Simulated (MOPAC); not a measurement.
## Geometry relaxation of CH2NOSi (part 1 of 2)

The run: geometry relaxation of CH2NOSi, multiplicity 2, SMILES O=C=N[SiH2]. Method and program: PM6-D3, unrestricted, dispersion D3 (MOPAC 23.2.5).

The atoms were displaced at random from an optimised geometry.

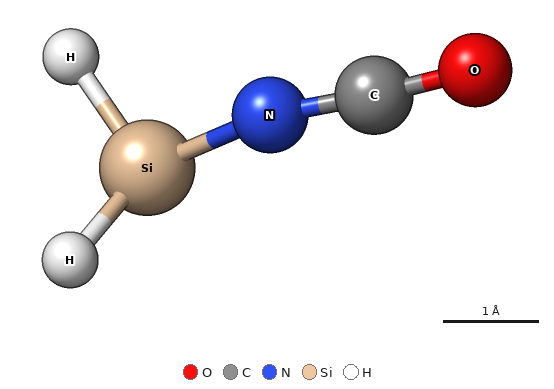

*The starting structure (ball-and-stick view, seen at a tilt).*

Bond lengths as drawn: C–N 1.19 Å, C–O 1.18 Å, H–Si 1.48 Å and N–Si 1.71 Å.

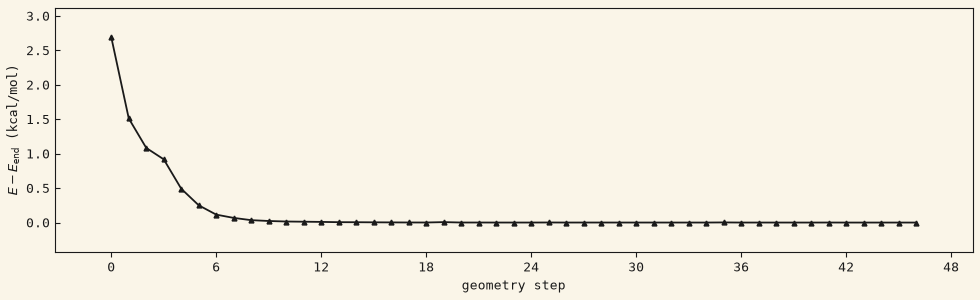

*Progress of the relaxation, step by step (steps are counted from 0).*

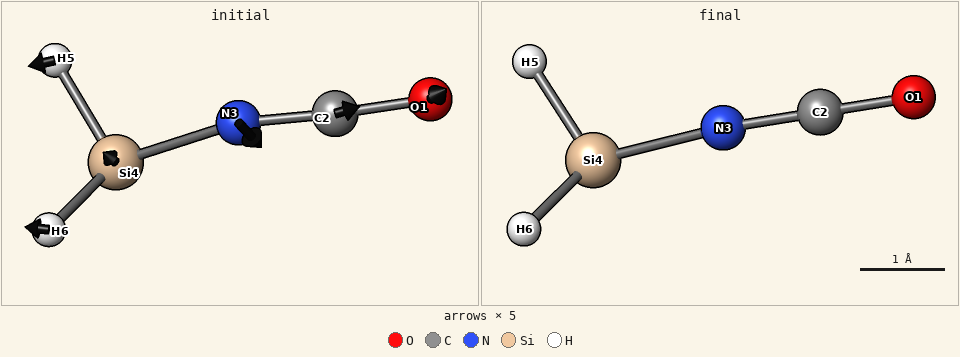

*Before (left) and after (right) the relaxation, at one scale (ball-and-stick view, seen at a tilt). The black arrows give the displacements, magnified 5 times.*

N3 moves most after the best rigid fit: 0.11 Å. Largest moves by element: N 0.11 Å, O 0.07 Å, H 0.07 Å, C 0.06 Å, Si 0.05 Å. Among the contacts that change: C2–N3 1.185 → 1.220 Å, N3–Si4 1.710 → 1.724 Å, O1–C2 1.184 → 1.175 Å, Si4–H5 1.482 → 1.477 Å. Among the angles that change: C2–N3–Si4 161.8° → 172.4°, N3–Si4–H5 108.7° → 113.7°, N3–Si4–H6 109.6° → 113.7°. Over 46 geometry steps the energy falls by 2.69 kcal/mol. The largest force component goes from 2.9 to 0.001 eV/Å. (Atoms are counted from 1 in the order of the input.)

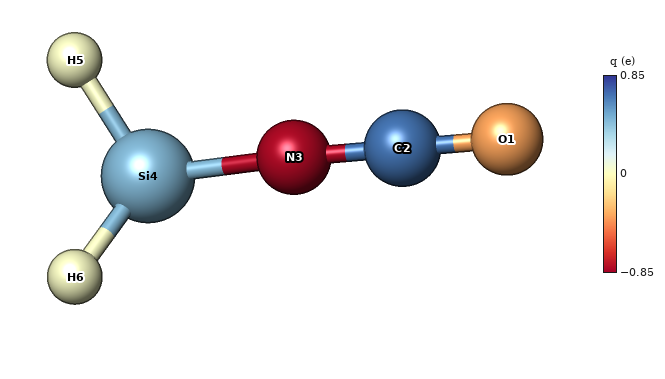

*Mulliken charges, as the colour of each atom (ball-and-stick view, seen at a tilt; atoms are numbered from 1 in the order of the input).*

By element: O −0.37, C +0.67, N −0.81, Si +0.46 and H +0.02 e.

The input and output of the run follow.

### The input (input.mop)
```
PM6-D3 BONDS UHF DOUBLET CYCLES=300 GNORM=0.05 MULLIK DISP EF AUX(PRECISION=6) THREADS=1
CH2NOSi optimise

O 1.095562 1 -2.033031 1 1.623380 1
C 0.629054 1 -1.183505 1 0.943238 1
N 0.224627 1 -0.292478 1 0.274059 1
Si -0.678990 1 0.595895 1 -0.873681 1
H 0.257927 1 1.198638 1 -1.851636 1
H -1.484457 1 1.623398 1 -0.182675 1
```

Launched with:
```bash
mopac input.mop
```

### The program's output
```
MOPAC v23.2.5
PM6-D3 CALCULATION RESULTS

 *  PM6-D3     - CORRECT DISPERSION USING D3 METHOD
 *  DOUBLET    - SPIN STATE DEFINED AS A DOUBLET
 *  UHF        - UNRESTRICTED HARTREE-FOCK CALCULATION
 *  EF         - USE EF ROUTINE FOR MINIMUM SEARCH
 *  THREADS=1  - MULTI-THREADING NOT USED
 *  CYCLES=    - DO A MAXIMUM OF 300 STEPS
 *  GNORM      - EXIT WHEN GRADIENT NORM DROPS BELOW 0.050
 *  AUX        - OUTPUT AUXILIARY INFORMATION
 *  DISP       - PRINT DISPERSION AND HYDROGEN BOND ENERGIES
 *  BONDS      - FINAL BOND-ORDER MATRIX TO BE PRINTED
 *  MULLIK     - THE MULLIKEN ANALYSIS TO BE PERFORMED
PM6-D3 BONDS UHF DOUBLET CYCLES=300 GNORM=0.05 MULLIK DISP EF AUX(PRECISION=6) THREADS=1
 CH2NOSi optimise

   ATOM   CHEMICAL          X               Y               Z
  NUMBER   SYMBOL      (ANGSTROMS)     (ANGSTROMS)     (ANGSTROMS)

     1       O          1.09556200  *  -2.03303100  *   1.62338000  *
     2       C          0.62905400  *  -1.18350500  *   0.94323800  *
     3       N          0.22462700  *  -0.29247800  *   0.27405900  *
     4      Si         -0.67899000  *   0.59589500  *  -0.87368100  *
     5       H          0.25792700  *   1.19863800  *  -1.85163600  *
     6       H         -1.48445700  *   1.62339800  *  -0.18267500  *

          CARTESIAN COORDINATES

    NO.       ATOM           X           Y           Z

     1         O          1.0956     -2.0330      1.6234
     2         C          0.6291     -1.1835      0.9432
     3         N          0.2246     -0.2925      0.2741
     4        Si         -0.6790      0.5959     -0.8737
     5         H          0.2579      1.1986     -1.8516
     6         H         -1.4845      1.6234     -0.1827

           Empirical Formula: C H2 N O Si  =     6 atoms

      MOLECULAR POINT GROUP   :   Cs

 DOUBLET STATE CALCULATION

          UHF CALCULATION, NO. OF ALPHA ELECTRONS =   11
                           NO. OF BETA  ELECTRONS =   10

          Geometry optimization using EF

          DIAGONAL MATRIX USED AS START HESSIAN

 CYCLE:     1 TIME:   0.008 TIME LEFT:  2.00D  GRAD.:   115.845 HEAT: -1.982315
 CYCLE:     2 TIME:   0.016 TIME LEFT:  2.00D  GRAD.:    41.853 HEAT: -3.162423
 CYCLE:     3 TIME:   0.000 TIME LEFT:  2.00D  GRAD.:    27.022 HEAT: -3.590520
 CYCLE:     4 TIME:   0.008 TIME LEFT:  2.00D  GRAD.:    33.684 HEAT: -3.756320
 CYCLE:     5 TIME:   0.000 TIME LEFT:  2.00D  GRAD.:    14.857 HEAT: -4.183484
 CYCLE:     6 TIME:   0.000 TIME LEFT:  2.00D  GRAD.:     9.836 HEAT: -4.423788
 CYCLE:     7 TIME:   0.008 TIME LEFT:  2.00D  GRAD.:     9.633 HEAT: -4.558995
 CYCLE:     8 TIME:   0.000 TIME LEFT:  2.00D  GRAD.:     4.808 HEAT: -4.606717
 CYCLE:     9 TIME:   0.000 TIME LEFT:  2.00D  GRAD.:     4.330 HEAT: -4.639306
 CYCLE:    10 TIME:   0.008 TIME LEFT:  2.00D  GRAD.:     3.276 HEAT: -4.651359
 CYCLE:    11 TIME:   0.000 TIME LEFT:  2.00D  GRAD.:     1.857 HEAT: -4.658796
 CYCLE:    12 TIME:   0.008 TIME LEFT:  2.00D  GRAD.:     1.617 HEAT: -4.661817
 CYCLE:    13 TIME:   0.000 TIME LEFT:  2.00D  GRAD.:     1.809 HEAT: -4.664603
 CYCLE:    14 TIME:   0.000 TIME LEFT:  2.00D  GRAD.:     0.668 HEAT: -4.668580
 CYCLE:    15 TIME:   0.008 TIME LEFT:  2.00D  GRAD.:     0.509 HEAT: -4.669242
 CYCLE:    16 TIME:   0.000 TIME LEFT:  2.00D  GRAD.:     0.719 HEAT: -4.670737
 CYCLE:    17 TIME:   0.008 TIME LEFT:  2.00D  GRAD.:     0.819 HEAT: -4.671780
 CYCLE:    18 TIME:   0.000 TIME LEFT:  2.00D  GRAD.:     0.500 HEAT: -4.673002
 CYCLE:    19 TIME:   0.000 TIME LEFT:  2.00D  GRAD.:     0.380 HEAT: -4.673293
 CYCLE:    20 TIME:   0.016 TIME LEFT:  2.00D  GRAD.:     2.761 HEAT: -4.667702
 CYCLE:    21 TIME:   0.000 TIME LEFT:  2.00D  GRAD.:     0.713 HEAT: -4.673506
 CYCLE:    22 TIME:   0.008 TIME LEFT:  2.00D  GRAD.:     0.529 HEAT: -4.673484
 CYCLE:    23 TIME:   0.000 TIME LEFT:  2.00D  GRAD.:     0.219 HEAT: -4.673810
 CYCLE:    24 TIME:   0.008 TIME LEFT:  2.00D  GRAD.:     0.393 HEAT: -4.673810
 CYCLE:    25 TIME:   0.000 TIME LEFT:  2.00D  GRAD.:     0.379 HEAT: -4.673811
 CYCLE:    26 TIME:   0.000 TIME LEFT:  2.00D  GRAD.:     0.239 HEAT: -4.673007
 CYCLE:    27 TIME:   0.008 TIME LEFT:  2.00D  GRAD.:     0.161 HEAT: -4.673850
 CYCLE:    28 TIME:   0.000 TIME LEFT:  2.00D  GRAD.:     0.102 HEAT: -4.673663
 CYCLE:    29 TIME:   0.008 TIME LEFT:  2.00D  GRAD.:     0.083 HEAT: -4.673686
 CYCLE:    30 TIME:   0.000 TIME LEFT:  2.00D  GRAD.:     0.241 HEAT: -4.673810
 CYCLE:    31 TIME:   0.000 TIME LEFT:  2.00D  GRAD.:     0.177 HEAT: -4.673830
 CYCLE:    32 TIME:   0.008 TIME LEFT:  2.00D  GRAD.:     0.120 HEAT: -4.673751
 CYCLE:    33 TIME:   0.000 TIME LEFT:  2.00D  GRAD.:     0.112 HEAT: -4.673861
 CYCLE:    34 TIME:   0.008 TIME LEFT:  2.00D  GRAD.:     0.300 HEAT: -4.673910
 CYCLE:    35 TIME:   0.000 TIME LEFT:  2.00D  GRAD.:     0.174 HEAT: -4.673968
 CYCLE:    36 TIME:   0.000 TIME LEFT:  2.00D  GRAD.:     0.669 HEAT: -4.672153
 CYCLE:    37 TIME:   0.008 TIME LEFT:  2.00D  GRAD.:     0.088 HEAT: -4.673922
 CYCLE:    38 TIME:   0.000 TIME LEFT:  2.00D  GRAD.:     0.086 HEAT: -4.673912
 CYCLE:    39 TIME:   0.008 TIME LEFT:  2.00D  GRAD.:     0.106 HEAT: -4.673937
 CYCLE:    40 TIME:   0.000 TIME LEFT:  2.00D  GRAD.:     0.108 HEAT: -4.673997
 CYCLE:    41 TIME:   0.000 TIME LEFT:  2.00D  GRAD.:     0.099 HEAT: -4.674060
 CYCLE:    42 TIME:   0.008 TIME LEFT:  2.00D  GRAD.:     0.235 HEAT: -4.673598
 CYCLE:    43 TIME:   0.000 TIME LEFT:  2.00D  GRAD.:     0.066 HEAT: -4.674116
 CYCLE:    44 TIME:   0.008 TIME LEFT:  2.00D  GRAD.:     0.058 HEAT: -4.674101
 CYCLE:    45 TIME:   0.000 TIME LEFT:  2.00D  GRAD.:     0.053 HEAT: -4.674062
 CYCLE:    46 TIME:   0.000 TIME LEFT:  2.00D  GRAD.:     0.054 HEAT: -4.674081
 CYCLE:    47 TIME:   0.008 TIME LEFT:  2.00D  GRAD.:     0.050 HEAT: -4.674102

     GRADIENT =  0.04972 IS LESS THAN CUTOFF =  0.05000

 -------------------------------------------------------------------------------
 PM6-D3 BONDS UHF DOUBLET CYCLES=300 GNORM=0.05 MULLIK DISP EF AUX(PRECISION=6) THREADS=1
 CH2NOSi optimise

     GEOMETRY OPTIMISED USING EIGENVECTOR FOLLOWING (EF).
     SCF FIELD WAS ACHIEVED

                              PM6-D3 CALCULATION

          FINAL HEAT OF FORMATION =         -4.67410 KCAL/MOL =     -19.55644 KJ/MOL

          TOTAL ENERGY            =     -15969.26526 KCAL/MOL = ELECTRONIC ENERGY + CORE-CORE REPULSION
          ENERGY OF ATOMS         =      15965.15701 KCAL/MOL
                              SUM =         -4.10825 KCAL/MOL
          DISPERSION ENERGY       =         -0.56585 KCAL/MOL
                              SUM =         -4.67410 KCAL/MOL = FINAL HEAT OF FORMATION

          TOTAL ENERGY            =       -692.49288 EV
          ELECTRONIC ENERGY       =      -1691.56235 EV
          CORE-CORE REPULSION     =        999.06947 EV
          COSMO AREA              =        113.60 SQUARE ANGSTROMS
          COSMO VOLUME            =         98.83 CUBIC ANGSTROMS

          GRADIENT NORM           =          0.04972          =       0.02030 PER ATOM
          IONIZATION POTENTIAL    =          7.223084 EV
          ALPHA SOMO LUMO (EV)    =         -7.223 -0.735
          BETA  SOMO LUMO (EV)    =        -10.904 -1.228
          NO. OF ALPHA ELECTRONS  =         11
          NO. OF BETA  ELECTRONS  =         10
          MOLECULAR WEIGHT        =         72.1184         POINT GROUP:  Cs

          MOLECULAR DIMENSIONS (Angstroms)

            Atom       Atom       Distance
            H     5    O     1     4.93283
            H     6    O     1     2.35032
           Si     4    H     5     0.47391

          SCF CALCULATIONS        =         53

          WALL-CLOCK TIME         =      0.180 SECONDS
          COMPUTATION TIME        =      0.182 SECONDS

   ATOM   CHEMICAL          X               Y               Z
  NUMBER   SYMBOL      (ANGSTROMS)     (ANGSTROMS)     (ANGSTROMS)

     1       O          1.13298073  *  -2.02940892  *   1.66744575  *
     2       C          0.65578832  *  -1.21666396  *   0.96566911  *
     3       N          0.15956243  *  -0.37324317  *   0.23630826  *
     4      Si         -0.66737935  *   0.64890427  *  -0.87880248  *
     5       H          0.21710722  *   1.26414912  *  -1.88874214  *
     6       H         -1.50374917  *   1.67918057  *  -0.23080598  *

                             CARTESIAN COORDINATES

   1    O        1.132980731    -2.029408916     1.667445749
   2    C        0.655788324    -1.216663963     0.965669111
   3    N        0.159562434    -0.373243171     0.236308261
   4   Si       -0.667379350     0.648904270    -0.878802481
   5    H        0.217107221     1.264149123    -1.888742136
   6    H       -1.503749171     1.679180573    -0.230805982

           Empirical Formula: C H2 N O Si  =     6 atoms

      MOLECULAR POINT GROUP   :   Cs

          ALPHA EIGENVALUES
 -33.72348 -32.75877 -21.56967 -17.71163 -16.78789 -16.76689 -15.02197 -12.39978
 -11.69889 -11.08490  -7.22308  -0.73509   0.11972   0.17133   0.82932   0.86589
   1.37034   2.54944   2.57131   3.34043   3.99629   4.27803   5.47137

           BETA EIGENVALUES
 -33.64983 -32.70805 -21.38254 -17.49002 -16.73718 -16.68424 -14.73250 -12.18115
 -11.56219 -10.90403  -1.22826  -0.41345   0.21013   0.37508   0.93742   1.13585
   1.57285   2.63995   2.64692   3.53136   4.17936   4.55763   5.57782

              NET ATOMIC CHARGES AND DIPOLE CONTRIBUTIONS

  ATOM NO.   TYPE          CHARGE      No. of ELECS.   s-Pop       p-Pop       d-Pop
    1          O          -0.338701        6.3387     1.84697     4.49173
    2          C           0.592535        3.4075     1.04722     2.36024
    3          N          -0.588164        5.5882     1.56116     4.02700
    4         Si           0.291396        3.7086     1.33820     1.77280     0.59760
    5          H           0.021482        0.9785     0.97852
    6          H           0.021451        0.9785     0.97855
 DIPOLE           X         Y         Z       TOTAL
 POINT-CHG.    -1.494     2.105    -2.081     3.315
 HYBRID         0.992    -0.724     1.211     1.725
 SUM           -0.503     1.381    -0.869     1.707

          ATOMIC ORBITAL ELECTRON POPULATIONS

     Atom    s        px        py        pz      x^2-y^2     xz        z^2       yz        xy
    1  O   1.84697   1.56939   1.43406   1.48828
    2  C   1.04722   0.77744   0.79641   0.78639
    3  N   1.56116   1.39908   1.29901   1.32891
    4 Si   1.33820   0.57960   0.67341   0.51980   0.04859   0.14217   0.06994   0.16382   0.17306
    5  H   0.97852
    6  H   0.97855

                    (SZ)    =    0.500000
                    (S**2)  =    0.752372

          ATOMIC ORBITAL SPIN POPULATIONS

    Atom   Total    s     px     py     pz   x^2-y^2  xz     z^2    yz     xy
         Atomic
    1  O  0.0257  0.001  0.003  0.022  0.000
    2  C  0.0242  0.006 -0.000  0.021 -0.003
    3  N  0.0183  0.017 -0.000  0.001 -0.000
    4 Si  0.8399  0.194  0.130  0.336  0.051  0.009  0.046 -0.001  0.035  0.038
    5  H  0.0459  0.046
    6  H  0.0459  0.046

          BONDING CONTRIBUTION OF EACH ALPHA M.O.

  0.6780  0.7294  0.6102  0.5229  0.7130  0.7313  0.8229  0.8395  0.5168  0.7254
  0.2668 -0.2805 -0.6895 -0.7313 -0.2266 -0.1221 -0.5770 -0.5477 -0.5604 -0.8904
 -0.8772 -0.8604 -0.7931

          BONDING CONTRIBUTION OF EACH BETA  M.O.

  0.6829  0.7547  0.6648  0.5713  0.7305  0.7514  0.8672  0.8070  0.5762  0.8043
 -0.3172 -0.2985 -0.7400 -0.6007 -0.2266 -0.0571 -0.5734 -0.5347 -0.5273 -0.8472
 -0.8483 -0.8587 -0.7805

            (VALENCIES)   BOND ORDERS

     1  O     (2.227)     2  C 1.924     3  N 0.285     4 Si 0.059

     2  C     (3.859)     1  O 1.924     3  N 1.922     4 Si 0.074

     3  N     (3.182)     2  C 1.922     4 Si 1.010     1  O 0.285

     4 Si     (3.846)     3  N 1.010     5  H 0.959     6  H 0.959     2  C 0.074     1  O 0.059

     5  H     (1.000)     4 Si 0.959     6  H 0.014

     6  H     (1.000)     4 Si 0.959     5  H 0.014

           MULLIKEN POPULATION ANALYSIS

        MULLIKEN POPULATIONS AND CHARGES

      NO.  ATOM   POPULATION      CHARGE
        1    O     6.365011     -0.365011
        2    C     3.328128      0.671872
        3    N     5.807688     -0.807688
        4   Si     3.544002      0.455998
        5    H     0.977566      0.022434
        6    H     0.977605      0.022395

          Chemical-Potential Equalization

          Energy                    =                  NaN   kcal/mol
          Pot(1)                    =                  NaN   eV
          Dipole correction(1)      =                  NaN   au

 *                    *
 * JOB ENDED NORMALLY *
 *                    *

 TOTAL JOB TIME:             0.19 SECONDS

 == MOPAC DONE ==
```

### Trajectory as extended XYZ (Å, eV, eV/Å), 33 of the 47 frames kept, from step=0 to step=46
```
6
Properties=species:S:1:pos:R:3:forces:R:3 step=0 energy=-0.08596
O     1.0956   -2.0330    1.6234   -0.2443   0.2416  -0.2154
C     0.6291   -1.1835    0.9432    1.7230  -2.8969   2.3975
N     0.2246   -0.2925    0.2741   -1.0900   1.8770  -1.5616
Si   -0.6790    0.5959   -0.8737   -0.0895   0.7564  -0.4027
H     0.2579    1.1986   -1.8516   -0.1712  -0.0019  -0.0972
H    -1.4845    1.6234   -0.1827   -0.1280   0.0238  -0.1207
6
Properties=species:S:1:pos:R:3:forces:R:3 step=1 energy=-0.13714
O     1.0951   -2.0320    1.6224    0.4348  -0.9869   0.7730
C     0.6370   -1.1981    0.9561   -0.0522   0.6709  -0.3756
N     0.2197   -0.2837    0.2660   -0.0054  -0.4481   0.2045
Si   -0.6800    0.5985   -0.8755   -0.0670   0.6971  -0.3525
H     0.2570    1.1985   -1.8521   -0.1703   0.0214  -0.1188
H    -1.4852    1.6232   -0.1832   -0.1399   0.0456  -0.1306
6
Properties=species:S:1:pos:R:3:forces:R:3 step=3 energy=-0.16289
O     1.1046   -2.0472    1.6348    0.1630  -0.3323   0.3126
C     0.6501   -1.1986    0.9662    0.2323  -0.2405   0.1908
N     0.2149   -0.3038    0.2757   -0.6094   0.5144  -0.7071
Si   -0.6894    0.6238   -0.8944    0.4331  -0.2728   0.4584
H     0.2487    1.1999   -1.8648   -0.0231   0.1325  -0.2117
H    -1.4929    1.6261   -0.1912   -0.1960   0.1987  -0.0431
```
